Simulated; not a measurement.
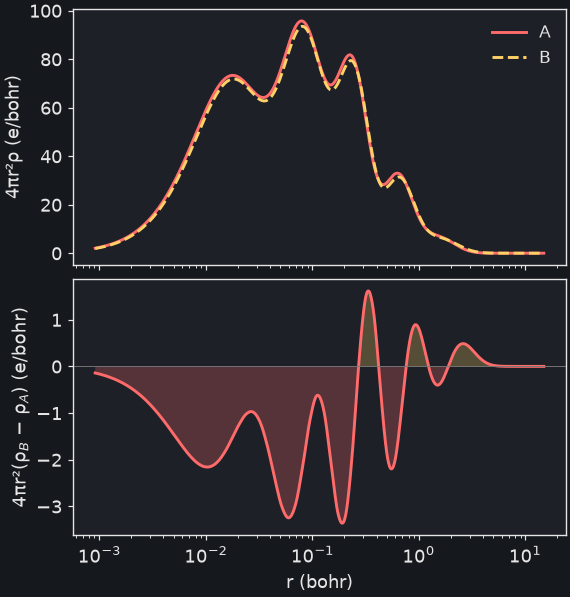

Two nuclei with the same 54 electrons, [Xe], were computed: Ba²⁺; Cs⁺. Theory: scalar-relativistic Kohn-Sham, LDA (Slater exchange, Perdew-Wang correlation), spin-unpolarised, spherical densities, finite nucleus (computed with the in-house radial solver).

The plot shows both radial densities and the radial density of run B less that of run A; on the logarithmic r axis, areas aren't charges.

**Assign A and B and describe the change of the density.**

A is Ba²⁺; B is Cs⁺. B holds 1.2 electrons more than A where the difference is positive (most at r = 0.33 bohr) and 1.2 electrons fewer where it is negative (most at r = 0.19 bohr), with no net change. The larger nuclear charge draws every shell in.

Run times: of two timed runs behind this, the shorter needed 12 s of wall time and the longer 13 s, on one thread (processor not recorded).
